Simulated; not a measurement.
## Run report: AlH₃O, molecular dynamics (part 1 of 4)

The run: molecular dynamics of AlH₃O. Method and program: RKS PBE-D4/cc-pVDZ.

It belongs to a series of runs on one base structure; here: dynamics from the start. Figures and captions count atoms from 1; the log counts them from 0 in places.

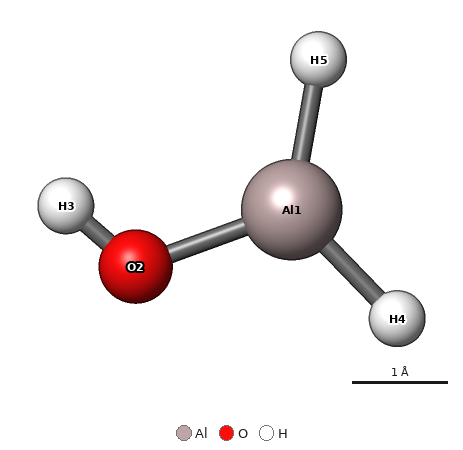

Figure 1. The starting structure (ball-and-stick view, seen on its broad side; atoms are numbered from 1 in the order of the input). Sticks mark near contacts. Bond lengths as drawn: Al–H 1.60 to 1.61 Å, Al–O 1.75 Å and H–O 0.97 Å.

## Input file
```yaml
crystal:
  periodic: [false, false, false]
  atoms:
    - { symbol: Al, position_ang: [-0.03181, -0.023274, -0.036144] }
    - { symbol: O, position_ang: [-0.009692, -0.124556, 1.709966] }
    - { symbol: H, position_ang: [-0.856185, -0.172651, 2.189975] }
    - { symbol: H, position_ang: [1.417415, 0.049561, -0.700372] }
    - { symbol: H, position_ang: [-1.429228, -0.01048, -0.826325] }
basis:
  gaussian: { orbitals: cc-pVDZ }
hamiltonian:
  xc: pbe
  dispersion: d4
md:
  timestep: 1.0
  n_steps: 250
  ensemble: nve
  temperature: 700.0
  initial_velocities: maxwell_boltzmann
  seed: 732204
  masses: [{ species: H, mass: 2.014 }]
```

Launch command:
```bash
dft run input.yaml --threads 1 --pin off --max-ram 2048MiB --backend cpu --events-out ev --progress --plain --runs-dir out
```

## Log
```
Engine: dft, aarch64-unknown-linux-gnu
Functional definition: PBE
  parameter kappa = 0.804
  parameter beta = 0.06672455060314922
  exchange = pbe_x(kappa = kappa, mu = beta*pi^2/3)
  correlation = pbe_c(beta = beta)
562 factors; their error is unknown
mean field evaluation 1: about -8681.0604 eV, gradient 5.8e1 eV
mean field evaluation 2: about -8613.4029 eV, gradient 1.6e2 eV
mean field evaluation 4: about -8687.3452 eV, gradient 4.6e0 eV
mean field evaluation 8: about -8687.4066 eV, gradient 7.5e-2 eV
mean field -8687.40661804 eV, -319.2563046772 hartree, gradient 2.1e-5 eV, S^2 0.000000; 0 other end points of the search recorded, 0 dependent functions left out
the calculation of the forces begins
reference -8687.40665632 eV, -319.2563060841 hartree; 12, 12 occupied and 35, 35 virtual orbitals, 562 factors
md step     0: t =     0.00 fs  T =   700.0 K  F+E_penalty+E_count = -8687.45321913 eV  E_kin = 0.271446 eV  conserved = -8687.18177313 eV  (22 SCF iters)
these checks for a lower state are left out or cut short: starts, cluster_reference, orbital_swaps, neighbouring_geometries, increment
562 factors; their error is unknown
mean field evaluation 16: about -8687.4279 eV, gradient 6.1e-3 eV
mean field -8687.39685782 eV, -319.2559459957 hartree, gradient 2.0e-5 eV, S^2 0.000000; 0 other end points of the search recorded, 0 dependent functions left out
the calculation of the forces begins
reference -8687.39689619 eV, -319.2559474059 hartree; 12, 12 occupied and 35, 35 virtual orbitals, 562 factors
md step     1: t =     1.00 fs  T =   675.8 K  F+E_penalty+E_count = -8687.44345377 eV  E_kin = 0.262070 eV  conserved = -8687.18138336 eV  (24 SCF iters, 3 dispersion substeps)
[... from here on the SCF iterations and repeated set-up lines of each step are left out, up to the last step ...]
md step     2: t =     2.00 fs  T =   618.0 K  F+E_penalty+E_count = -8687.42023123 eV  E_kin = 0.239664 eV  conserved = -8687.18056682 eV  (24 SCF iters, 3 dispersion substeps)
md step     3: t =     3.00 fs  T =   557.6 K  F+E_penalty+E_count = -8687.39617681 eV  E_kin = 0.216226 eV  conserved = -8687.17995120 eV  (24 SCF iters, 3 dispersion substeps)
md step     4: t =     4.00 fs  T =   518.6 K  F+E_penalty+E_count = -8687.38097326 eV  E_kin = 0.201096 eV  conserved = -8687.17987765 eV  (24 SCF iters, 3 dispersion substeps)
md step     5: t =     5.00 fs  T =   503.9 K  F+E_penalty+E_count = -8687.37574973 eV  E_kin = 0.195398 eV  conserved = -8687.18035210 eV  (24 SCF iters, 3 dispersion substeps)
md step     6: t =     6.00 fs  T =   495.2 K  F+E_penalty+E_count = -8687.37306176 eV  E_kin = 0.192038 eV  conserved = -8687.18102363 eV  (24 SCF iters, 3 dispersion substeps)
md step     7: t =     7.00 fs  T =   467.9 K  F+E_penalty+E_count = -8687.36270512 eV  E_kin = 0.181460 eV  conserved = -8687.18124471 eV  (24 SCF iters, 3 dispersion substeps)
md step     8: t =     8.00 fs  T =   415.2 K  F+E_penalty+E_count = -8687.34161101 eV  E_kin = 0.161016 eV  conserved = -8687.18059546 eV  (24 SCF iters, 3 dispersion substeps)
md step     9: t =     9.00 fs  T =   360.2 K  F+E_penalty+E_count = -8687.31936976 eV  E_kin = 0.139677 eV  conserved = -8687.17969231 eV  (24 SCF iters, 3 dispersion substeps)
md step    10: t =    10.00 fs  T =   332.7 K  F+E_penalty+E_count = -8687.30875084 eV  E_kin = 0.129013 eV  conserved = -8687.17973769 eV  (24 SCF iters, 3 dispersion substeps)
md step    11: t =    11.00 fs  T =   330.8 K  F+E_penalty+E_count = -8687.30900007 eV  E_kin = 0.128284 eV  conserved = -8687.18071606 eV  (24 SCF iters, 3 dispersion substeps)
md step    12: t =    12.00 fs  T =   321.5 K  F+E_penalty+E_count = -8687.30606031 eV  E_kin = 0.124669 eV  conserved = -8687.18139161 eV  (24 SCF iters, 3 dispersion substeps)
md step    13: t =    13.00 fs  T =   280.2 K  F+E_penalty+E_count = -8687.28977137 eV  E_kin = 0.108650 eV  conserved = -8687.18112089 eV  (24 SCF iters, 3 dispersion substeps)
md step    14: t =    14.00 fs  T =   215.2 K  F+E_penalty+E_count = -8687.26378359 eV  E_kin = 0.083461 eV  conserved = -8687.18032281 eV  (24 SCF iters, 3 dispersion substeps)
md step    15: t =    15.00 fs  T =   155.8 K  F+E_penalty+E_count = -8687.24008933 eV  E_kin = 0.060414 eV  conserved = -8687.17967538 eV  (24 SCF iters, 3 dispersion substeps)
md step    16: t =    16.00 fs  T =   126.7 K  F+E_penalty+E_count = -8687.22870294 eV  E_kin = 0.049126 eV  conserved = -8687.17957695 eV  (24 SCF iters, 3 dispersion substeps)
md step    17: t =    17.00 fs  T =   131.8 K  F+E_penalty+E_count = -8687.23115371 eV  E_kin = 0.051091 eV  conserved = -8687.18006269 eV  (24 SCF iters, 3 dispersion substeps)
md step    18: t =    18.00 fs  T =   152.5 K  F+E_penalty+E_count = -8687.23992948 eV  E_kin = 0.059130 eV  conserved = -8687.18079924 eV  (24 SCF iters, 3 dispersion substeps)
md step    19: t =    19.00 fs  T =   162.2 K  F+E_penalty+E_count = -8687.24401520 eV  E_kin = 0.062884 eV  conserved = -8687.18113167 eV  (24 SCF iters, 3 dispersion substeps)
md step    20: t =    20.00 fs  T =   150.7 K  F+E_penalty+E_count = -8687.23899436 eV  E_kin = 0.058435 eV  conserved = -8687.18055900 eV  (24 SCF iters, 3 dispersion substeps)
md step    21: t =    21.00 fs  T =   139.7 K  F+E_penalty+E_count = -8687.23377846 eV  E_kin = 0.054182 eV  conserved = -8687.17959668 eV  (24 SCF iters, 3 dispersion substeps)
md step    22: t =    22.00 fs  T =   161.9 K  F+E_penalty+E_count = -8687.24230091 eV  E_kin = 0.062769 eV  conserved = -8687.17953167 eV  (24 SCF iters, 3 dispersion substeps)
md step    23: t =    23.00 fs  T =   218.7 K  F+E_penalty+E_count = -8687.26537476 eV  E_kin = 0.084816 eV  conserved = -8687.18055925 eV  (24 SCF iters, 3 dispersion substeps)
md step    24: t =    24.00 fs  T =   274.8 K  F+E_penalty+E_count = -8687.28802354 eV  E_kin = 0.106578 eV  conserved = -8687.18144598 eV  (24 SCF iters, 3 dispersion substeps)
md step    25: t =    25.00 fs  T =   297.4 K  F+E_penalty+E_count = -8687.29668913 eV  E_kin = 0.115310 eV  conserved = -8687.18137952 eV  (24 SCF iters, 3 dispersion substeps)
md step    26: t =    26.00 fs  T =   286.1 K  F+E_penalty+E_count = -8687.29163934 eV  E_kin = 0.110958 eV  conserved = -8687.18068097 eV  (24 SCF iters, 3 dispersion substeps)
md step    27: t =    27.00 fs  T =   265.9 K  F+E_penalty+E_count = -8687.28313378 eV  E_kin = 0.103104 eV  conserved = -8687.18003003 eV  (24 SCF iters, 3 dispersion substeps)
md step    28: t =    28.00 fs  T =   261.3 K  F+E_penalty+E_count = -8687.28118539 eV  E_kin = 0.101326 eV  conserved = -8687.17985897 eV  (24 SCF iters, 3 dispersion substeps)
md step    29: t =    29.00 fs  T =   279.2 K  F+E_penalty+E_count = -8687.28850183 eV  E_kin = 0.108257 eV  conserved = -8687.18024531 eV  (24 SCF iters, 3 dispersion substeps)
md step    30: t =    30.00 fs  T =   305.0 K  F+E_penalty+E_count = -8687.29920036 eV  E_kin = 0.118291 eV  conserved = -8687.18090954 eV  (24 SCF iters, 3 dispersion substeps)
md step    31: t =    31.00 fs  T =   315.2 K  F+E_penalty+E_count = -8687.30348529 eV  E_kin = 0.122243 eV  conserved = -8687.18124197 eV  (24 SCF iters, 3 dispersion substeps)
md step    32: t =    32.00 fs  T =   300.2 K  F+E_penalty+E_count = -8687.29710975 eV  E_kin = 0.116392 eV  conserved = -8687.18071726 eV  (24 SCF iters, 3 dispersion substeps)
md step    33: t =    33.00 fs  T =   280.5 K  F+E_penalty+E_count = -8687.28850893 eV  E_kin = 0.108761 eV  conserved = -8687.17974790 eV  (24 SCF iters, 3 dispersion substeps)
md step    34: t =    34.00 fs  T =   289.6 K  F+E_penalty+E_count = -8687.29187630 eV  E_kin = 0.112282 eV  conserved = -8687.17959382 eV  (24 SCF iters, 3 dispersion substeps)
md step    35: t =    35.00 fs  T =   331.9 K  F+E_penalty+E_count = -8687.30928943 eV  E_kin = 0.128719 eV  conserved = -8687.18057015 eV  (24 SCF iters, 3 dispersion substeps)
md step    36: t =    36.00 fs  T =   373.8 K  F+E_penalty+E_count = -8687.32645357 eV  E_kin = 0.144961 eV  conserved = -8687.18149265 eV  (24 SCF iters, 3 dispersion substeps)
md step    37: t =    37.00 fs  T =   381.1 K  F+E_penalty+E_count = -8687.32924316 eV  E_kin = 0.147780 eV  conserved = -8687.18146268 eV  (24 SCF iters, 3 dispersion substeps)
md step    38: t =    38.00 fs  T =   352.1 K  F+E_penalty+E_count = -8687.31728959 eV  E_kin = 0.136550 eV  conserved = -8687.18074000 eV  (23 SCF iters, 3 dispersion substeps)
md step    39: t =    39.00 fs  T =   312.3 K  F+E_penalty+E_count = -8687.30110695 eV  E_kin = 0.121090 eV  conserved = -8687.18001737 eV  (24 SCF iters, 3 dispersion substeps)
md step    40: t =    40.00 fs  T =   288.8 K  F+E_penalty+E_count = -8687.29173947 eV  E_kin = 0.111978 eV  conserved = -8687.17976120 eV  (24 SCF iters, 3 dispersion substeps)
md step    41: t =    41.00 fs  T =   291.7 K  F+E_penalty+E_count = -8687.29317424 eV  E_kin = 0.113098 eV  conserved = -8687.18007616 eV  (24 SCF iters, 3 dispersion substeps)
md step    42: t =    42.00 fs  T =   309.0 K  F+E_penalty+E_count = -8687.30054215 eV  E_kin = 0.119826 eV  conserved = -8687.18071654 eV  (24 SCF iters, 3 dispersion substeps)
md step    43: t =    43.00 fs  T =   317.3 K  F+E_penalty+E_count = -8687.30416667 eV  E_kin = 0.123051 eV  conserved = -8687.18111519 eV  (24 SCF iters, 3 dispersion substeps)
md step    44: t =    44.00 fs  T =   303.5 K  F+E_penalty+E_count = -8687.29841706 eV  E_kin = 0.117699 eV  conserved = -8687.18071768 eV  (24 SCF iters, 3 dispersion substeps)
md step    45: t =    45.00 fs  T =   283.0 K  F+E_penalty+E_count = -8687.28949871 eV  E_kin = 0.109737 eV  conserved = -8687.17976146 eV  (24 SCF iters, 3 dispersion substeps)
md step    46: t =    46.00 fs  T =   288.3 K  F+E_penalty+E_count = -8687.29120326 eV  E_kin = 0.111795 eV  conserved = -8687.17940777 eV  (24 SCF iters, 3 dispersion substeps)
md step    47: t =    47.00 fs  T =   330.6 K  F+E_penalty+E_count = -8687.30842555 eV  E_kin = 0.128218 eV  conserved = -8687.18020797 eV  (24 SCF iters, 3 dispersion substeps)
md step    48: t =    48.00 fs  T =   383.0 K  F+E_penalty+E_count = -8687.32972052 eV  E_kin = 0.148512 eV  conserved = -8687.18120874 eV  (24 SCF iters, 3 dispersion substeps)
md step    49: t =    49.00 fs  T =   410.2 K  F+E_penalty+E_count = -8687.34047810 eV  E_kin = 0.159068 eV  conserved = -8687.18140967 eV  (24 SCF iters, 3 dispersion substeps)
md step    50: t =    50.00 fs  T =   404.0 K  F+E_penalty+E_count = -8687.33752490 eV  E_kin = 0.156655 eV  conserved = -8687.18086985 eV  (24 SCF iters, 3 dispersion substeps)
md step    51: t =    51.00 fs  T =   383.8 K  F+E_penalty+E_count = -8687.32903640 eV  E_kin = 0.148839 eV  conserved = -8687.18019708 eV  (24 SCF iters, 3 dispersion substeps)
md step    52: t =    52.00 fs  T =   375.8 K  F+E_penalty+E_count = -8687.32558655 eV  E_kin = 0.145720 eV  conserved = -8687.17986628 eV  (24 SCF iters, 3 dispersion substeps)
md step    53: t =    53.00 fs  T =   393.1 K  F+E_penalty+E_count = -8687.33248389 eV  E_kin = 0.152443 eV  conserved = -8687.18004065 eV  (24 SCF iters, 3 dispersion substeps)
md step    54: t =    54.00 fs  T =   429.0 K  F+E_penalty+E_count = -8687.34696412 eV  E_kin = 0.166373 eV  conserved = -8687.18059106 eV  (24 SCF iters, 3 dispersion substeps)
md step    55: t =    55.00 fs  T =   462.3 K  F+E_penalty+E_count = -8687.36034956 eV  E_kin = 0.179255 eV  conserved = -8687.18109414 eV  (24 SCF iters, 3 dispersion substeps)
md step    56: t =    56.00 fs  T =   474.2 K  F+E_penalty+E_count = -8687.36486111 eV  E_kin = 0.183872 eV  conserved = -8687.18098917 eV  (24 SCF iters, 3 dispersion substeps)
md step    57: t =    57.00 fs  T =   468.6 K  F+E_penalty+E_count = -8687.36191437 eV  E_kin = 0.181729 eV  conserved = -8687.18018579 eV  (24 SCF iters, 3 dispersion substeps)
md step    58: t =    58.00 fs  T =   472.6 K  F+E_penalty+E_count = -8687.36282053 eV  E_kin = 0.183259 eV  conserved = -8687.17956155 eV  (23 SCF iters, 3 dispersion substeps)
md step    59: t =    59.00 fs  T =   505.7 K  F+E_penalty+E_count = -8687.37609852 eV  E_kin = 0.196086 eV  conserved = -8687.18001286 eV  (24 SCF iters, 3 dispersion substeps)
md step    60: t =    60.00 fs  T =   552.4 K  F+E_penalty+E_count = -8687.39527840 eV  E_kin = 0.214220 eV  conserved = -8687.18105831 eV  (24 SCF iters, 3 dispersion substeps)
md step    61: t =    61.00 fs  T =   577.5 K  F+E_penalty+E_count = -8687.40548328 eV  E_kin = 0.223927 eV  conserved = -8687.18155591 eV  (24 SCF iters, 3 dispersion substeps)
md step    62: t =    62.00 fs  T =   562.9 K  F+E_penalty+E_count = -8687.39948065 eV  E_kin = 0.218289 eV  conserved = -8687.18119173 eV  (24 SCF iters, 3 dispersion substeps)
md step    63: t =    63.00 fs  T =   521.8 K  F+E_penalty+E_count = -8687.38280800 eV  E_kin = 0.202343 eV  conserved = -8687.18046477 eV  (24 SCF iters, 3 dispersion substeps)
md step    64: t =    64.00 fs  T =   481.7 K  F+E_penalty+E_count = -8687.36674870 eV  E_kin = 0.186795 eV  conserved = -8687.17995328 eV  (24 SCF iters, 3 dispersion substeps)
md step    65: t =    65.00 fs  T =   462.6 K  F+E_penalty+E_count = -8687.35932954 eV  E_kin = 0.179371 eV  conserved = -8687.17995886 eV  (24 SCF iters, 3 dispersion substeps)
md step    66: t =    66.00 fs  T =   464.0 K  F+E_penalty+E_count = -8687.36038028 eV  E_kin = 0.179916 eV  conserved = -8687.18046402 eV  (24 SCF iters, 3 dispersion substeps)
md step    67: t =    67.00 fs  T =   466.3 K  F+E_penalty+E_count = -8687.36192080 eV  E_kin = 0.180813 eV  conserved = -8687.18110801 eV  (24 SCF iters, 3 dispersion substeps)
md step    68: t =    68.00 fs  T =   445.8 K  F+E_penalty+E_count = -8687.35412550 eV  E_kin = 0.172871 eV  conserved = -8687.18125449 eV  (24 SCF iters, 3 dispersion substeps)
md step    69: t =    69.00 fs  T =   398.4 K  F+E_penalty+E_count = -8687.33502771 eV  E_kin = 0.154507 eV  conserved = -8687.18052062 eV  (24 SCF iters, 3 dispersion substeps)
md step    70: t =    70.00 fs  T =   350.5 K  F+E_penalty+E_count = -8687.31548837 eV  E_kin = 0.135925 eV  conserved = -8687.17956360 eV  (24 SCF iters, 3 dispersion substeps)
md step    71: t =    71.00 fs  T =   334.0 K  F+E_penalty+E_count = -8687.30912827 eV  E_kin = 0.129531 eV  conserved = -8687.17959764 eV  (24 SCF iters, 3 dispersion substeps)
md step    72: t =    72.00 fs  T =   347.7 K  F+E_penalty+E_count = -8687.31542510 eV  E_kin = 0.134824 eV  conserved = -8687.18060121 eV  (24 SCF iters, 3 dispersion substeps)
md step    73: t =    73.00 fs  T =   357.5 K  F+E_penalty+E_count = -8687.31997965 eV  E_kin = 0.138639 eV  conserved = -8687.18134064 eV  (24 SCF iters, 3 dispersion substeps)
md step    74: t =    74.00 fs  T =   336.6 K  F+E_penalty+E_count = -8687.31169219 eV  E_kin = 0.130524 eV  conserved = -8687.18116829 eV  (24 SCF iters, 3 dispersion substeps)
md step    75: t =    75.00 fs  T =   289.5 K  F+E_penalty+E_count = -8687.29275893 eV  E_kin = 0.112281 eV  conserved = -8687.18047808 eV  (24 SCF iters, 3 dispersion substeps)
md step    76: t =    76.00 fs  T =   241.5 K  F+E_penalty+E_count = -8687.27357130 eV  E_kin = 0.093655 eV  conserved = -8687.17991583 eV  (24 SCF iters, 3 dispersion substeps)
md step    77: t =    77.00 fs  T =   214.1 K  F+E_penalty+E_count = -8687.26288043 eV  E_kin = 0.083025 eV  conserved = -8687.17985552 eV  (24 SCF iters, 3 dispersion substeps)
md step    78: t =    78.00 fs  T =   209.8 K  F+E_penalty+E_count = -8687.26168143 eV  E_kin = 0.081362 eV  conserved = -8687.18031921 eV  (23 SCF iters, 3 dispersion substeps)
md step    79: t =    79.00 fs  T =   211.2 K  F+E_penalty+E_count = -8687.26287753 eV  E_kin = 0.081906 eV  conserved = -8687.18097151 eV  (23 SCF iters, 3 dispersion substeps)
md step    80: t =    80.00 fs  T =   195.2 K  F+E_penalty+E_count = -8687.25685769 eV  E_kin = 0.075688 eV  conserved = -8687.18117019 eV  (24 SCF iters, 3 dispersion substeps)
md step    81: t =    81.00 fs  T =   157.1 K  F+E_penalty+E_count = -8687.24136937 eV  E_kin = 0.060908 eV  conserved = -8687.18046138 eV  (24 SCF iters, 3 dispersion substeps)
md step    82: t =    82.00 fs  T =   123.8 K  F+E_penalty+E_count = -8687.22746305 eV  E_kin = 0.048018 eV  conserved = -8687.17944476 eV  (24 SCF iters, 3 dispersion substeps)
md step    83: t =    83.00 fs  T =   130.2 K  F+E_penalty+E_count = -8687.22993192 eV  E_kin = 0.050495 eV  conserved = -8687.17943652 eV  (24 SCF iters, 3 dispersion substeps)
md step    84: t =    84.00 fs  T =   176.0 K  F+E_penalty+E_count = -8687.24878383 eV  E_kin = 0.068245 eV  conserved = -8687.18053882 eV  (24 SCF iters, 3 dispersion substeps)
```

The PBE-D4/cc-pVDZ dynamics run behind this (5 atoms in its input) took 2.7 min (wall time) on one thread of Arm Neoverse V2, with a peak memory of 0.089 GiB. The host was shared with other jobs. The program was a development build.
